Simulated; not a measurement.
# Nb2B3: one candidate of a structure search

The task: take a trial cell of Nb2B3 to zero force and stress.

Program: an electronic-structure code. Level of theory: DFT PBE, scalar-relativistic, plane waves, PAW. These are calculated values, not measurements.

## (1) The starting structure

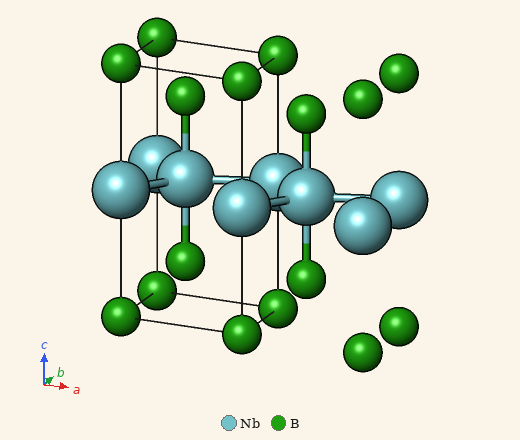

Start, viewed slightly off an axis; niobium teal, boron green. 2×1×1 cells are drawn. Atoms on the faces are drawn again on the opposite ones.

Coordinates:

```
Nb B
1.0
     3.62742    0.00000    0.00000
    -1.81371    3.14144    0.00000
     0.00000    0.00000    5.65625
Nb B
2 3
Cartesian
  0.0000 2.0943 2.8281
  0.0000 0.0000 2.8281
  0.0000 2.0943 4.6735
  0.0000 2.0943 0.9828
  0.0000 0.0000 0.0000
```

A structure generator made this guess: random cell by space group and Wyckoff sites (P-6m2, No. 187). Lengths come from tabulated atomic sizes and are only a guess.

## (2) A first look at the guess

input.yaml

```yaml
crystal:
  lattice:
    - [3.62742269, 0.0, 0.0]
    - [-1.81371135, 3.1414402, 0.0]
    - [0.0, 0.0, 5.65624841]
  atoms:
    - { symbol: Nb, position: [0.33333333, 0.66666667, 0.5] }
    - { symbol: Nb, position: [0.0, 0.0, 0.5] }
    - { symbol: B, position: [0.33333333, 0.66666667, 0.82625218] }
    - { symbol: B, position: [0.33333333, 0.66666667, 0.17374782] }
    - { symbol: B, position: [0.0, 0.0, 0.0] }
basis:
  ecutwfc: 420
kpoints:
  mp_grid: { grid: [6, 6, 4] }
hamiltonian:
  xc: pbe
scf:
  occupations: { method: gaussian, width: 0.1 }
  lower_state_search: "off"
output:
  forces: true
  stress: true
  eigenvalues: true
```

On the command line:

```sh
$ dft run input.yaml --threads 1 --pin off --max-ram 2560MiB --backend cpu --events-out ev --progress --plain --runs-dir out
```

The program printed, cut to the lines that bear on the results:

```text
Warning: RAYON_NUM_THREADS=1 ignored (pool sized by the plan → 1); use --threads N
[...]
Pseudopotentials: kind: paw
Pseudopotential: Nb, paw, valence charge 13, recommended cutoff 420 eV (normal), Nb.paw
Pseudopotential: B, paw, valence charge 3, recommended cutoff 420 eV (normal), B.paw
Functional definition: PBE
[...]
Crystal: 5 atoms, lattice volume = 64.455 Å³
Basis set: ecut = 420 eV, 1243 PW (Γ), exchange–correlation on 50×50×80 points (8 copies of the dense FFT grid, shifted against one another)
Bands: 23, of which v1, the nominal top of the filled ones, is band 18 counted from 1 (17 counted from 0)
Symmetry: 12 space group operations
Space group: P-6m2 (ITA 187), of the structure as read, at distance tolerance 4.0e-5 Å
[...]
SCF converged after 8 iterations
Free energy (F): -9557.315155 eV
[...]
E sigma→0 (E₀):  -9557.307200 eV
Entropy (-TS):   -0.015909 eV (-3.182 meV/atom)
Fermi energy:    12.757462 eV
[...]
--- Forces (eV/Å), atoms counted from 1 ---
  atom   1  Nb    -0.00000000    -0.00000000     0.00000000
  atom   2  Nb     0.00000000     0.00000000    -0.00000000
  atom   3  B      0.00000000    -0.00000000    10.60563354
  atom   4  B      0.00000000     0.00000000   -10.60563354
  atom   5  B     -0.00000000    -0.00000000     0.00000000
[...]
--- Stress (GPa, compression-positive) ---
       50.987363       0.000000      -0.000000
        0.000000      50.987363      -0.000000
        0.000000      -0.000000      42.570923
  P = ⅓ Tr σ = 48.1819 GPa (481.819 kbar)
--- Band table (eV; the first three rows and the last of 21) ---
[... band rows left out ...]
[...]
```

It took 2.7 s on 1 thread of Arm Neoverse V2, shared host; peak memory 0.32 GiB.

The probe gives pressure 48.2 GPa, largest force 10.61 eV/Å, gap on this mesh none (metal). A guess like this is first relaxed loosely on the coarse mesh.

(Continued in part 2 of 3.)
